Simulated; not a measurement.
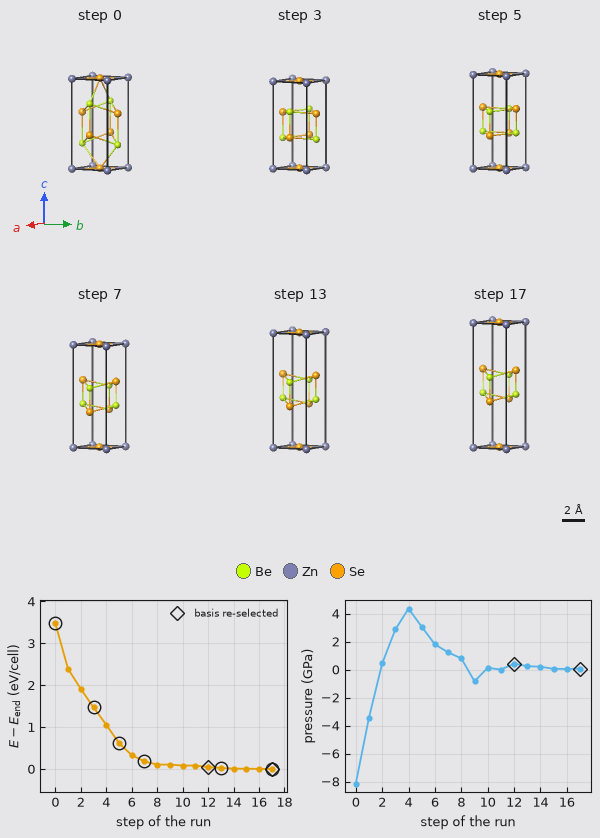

Frames of a relaxation of solid Be2ZnSe3 (a generated structure, set up in P-4m2) (coarse preliminary run), marked on the history of the run. A ball-and-stick model of the cell of the calculation, seen from a free direction.

All numbers below come from DFT PBE, scalar-relativistic, plane waves, PAW. Settings: plane-wave cutoff 420 eV; k-point mesh 6 × 6 × 2; occupations gaussian; smearing width 0.1 eV; no spin polarisation; cell and atoms relaxed; force threshold 0.04 eV/Å; at most 70 steps.

**What happens along the run?**

Over 15 accepted moves (17 points after the start) the energy falls by 3.481 eV per cell of the calculation. The largest force component goes from 1.2 to 0.016 eV/Å. Pressure: −8.14 GPa at the start and 0.07 GPa at the end. At 2 points the geometry stayed and the basis and grid were re-selected for the new cell (energy shift of 36.1 meV per cell of the calculation at most each time). The largest moves relative to the cell, 1.84 Å, are those of Be atoms. Largest moves by element: Be 1.84 Å, Se 0.07 Å. Zn stays in place. The drawn cell changes as follows: a = b 3.740 → 3.470 Å (−7.2 %), c 8.239 → 11.396 Å (+38.3 %); the volume changes by +19.1 %. Among the contacts that change: Be–Se 2.896 → 5.194 Å, Be–Se 2.867 → 2.198 Å, Se–Se 3.268 → 3.716 Å, Be–Se 2.809 → 2.524 Å. The space group stays P-4m2 (No. 115). Energy changes below include the shifts from bases selected anew. From step 0 to 3: Be atoms move most (0.56 Å), volume −14.0 %, energy −2.009 eV per cell of the calculation. From step 3 to 5: Be atoms move most (0.39 Å), volume +5.9 %, energy −0.854 eV per cell of the calculation. From step 5 to 7: Be atoms move most (0.29 Å), volume +8.3 %, energy −0.439 eV per cell of the calculation. From step 7 to 13: Se atoms move most (0.14 Å), volume +11.0 %, energy −0.154 eV per cell of the calculation. From step 13 to 17: Se atoms move most (0.12 Å), volume +8.8 %, energy −25.4 meV per cell of the calculation.

```json
{"step": "0", "E − E(0), meV/atom": "0.00", "largest force component, eV/Å": "1.1976", "pressure, GPa": "-8.14", "volume, Å³/atom": "19.203", "note": ""}
{"step": "1", "E − E(0), meV/atom": "-181.77", "largest force component, eV/Å": "1.0369", "pressure, GPa": "-3.43", "volume, Å³/atom": "17.440", "note": ""}
{"step": "2", "E − E(0), meV/atom": "-261.41", "largest force component, eV/Å": "1.1546", "pressure, GPa": "0.44", "volume, Å³/atom": "16.707", "note": ""}
{"step": "3", "E − E(0), meV/atom": "-334.78", "largest force component, eV/Å": "0.9984", "pressure, GPa": "2.87", "volume, Å³/atom": "16.520", "note": ""}
{"step": "4", "E − E(0), meV/atom": "-403.78", "largest force component, eV/Å": "0.5371", "pressure, GPa": "4.36", "volume, Å³/atom": "16.754", "note": ""}
{"step": "5", "E − E(0), meV/atom": "-477.11", "largest force component, eV/Å": "0.3501", "pressure, GPa": "3.06", "volume, Å³/atom": "17.502", "note": ""}
{"step": "6", "E − E(0), meV/atom": "-524.72", "largest force component, eV/Å": "0.1766", "pressure, GPa": "1.80", "volume, Å³/atom": "18.261", "note": ""}
{"step": "7", "E − E(0), meV/atom": "-550.23", "largest force component, eV/Å": "0.0452", "pressure, GPa": "1.23", "volume, Å³/atom": "18.951", "note": ""}
{"step": "8", "E − E(0), meV/atom": "-562.46", "largest force component, eV/Å": "0.1343", "pressure, GPa": "0.80", "volume, Å³/atom": "19.724", "note": ""}
{"step": "9", "E − E(0), meV/atom": "-562.79", "largest force component, eV/Å": "0.4456", "pressure, GPa": "-0.84", "volume, Å³/atom": "20.489", "note": ""}
{"step": "10", "E − E(0), meV/atom": "-566.38", "largest force component, eV/Å": "0.0569", "pressure, GPa": "0.13", "volume, Å³/atom": "20.466", "note": ""}
{"step": "11", "E − E(0), meV/atom": "-566.47", "largest force component, eV/Å": "0.0053", "pressure, GPa": "0.00", "volume, Å³/atom": "20.446", "note": ""}
{"step": "12", "E − E(0), meV/atom": "-572.49", "largest force component, eV/Å": "0.0057", "pressure, GPa": "0.43", "volume, Å³/atom": "20.446", "note": "same geometry, new basis"}
{"step": "13", "E − E(0), meV/atom": "-575.93", "largest force component, eV/Å": "0.0115", "pressure, GPa": "0.24", "volume, Å³/atom": "21.033", "note": ""}
{"step": "14", "E − E(0), meV/atom": "-578.44", "largest force component, eV/Å": "0.0255", "pressure, GPa": "0.20", "volume, Å³/atom": "21.817", "note": ""}
{"step": "15", "E − E(0), meV/atom": "-579.24", "largest force component, eV/Å": "0.0074", "pressure, GPa": "0.06", "volume, Å³/atom": "22.397", "note": ""}
{"step": "16", "E − E(0), meV/atom": "-579.40", "largest force component, eV/Å": "0.0157", "pressure, GPa": "0.05", "volume, Å³/atom": "22.874", "note": ""}
{"step": "17", "E − E(0), meV/atom": "-580.17", "largest force component, eV/Å": "0.0158", "pressure, GPa": "0.07", "volume, Å³/atom": "22.874", "note": "same geometry, new basis"}
```

Limits of the set-up: the k-point mesh may be coarse for a cell with partly filled bands.

The PBE cell relaxation behind this (6 atoms in its input) needed 53 s (wall time) on one thread of AMD EPYC 9R45 (Zen 5), with a peak memory of 0.48 GiB. Command: `dft run input.yaml --threads 1 --pin off --max-ram 2560MiB --backend cpu --events-out ev --progress --plain --runs-dir out`. The host was shared with other jobs. The program was a development build.
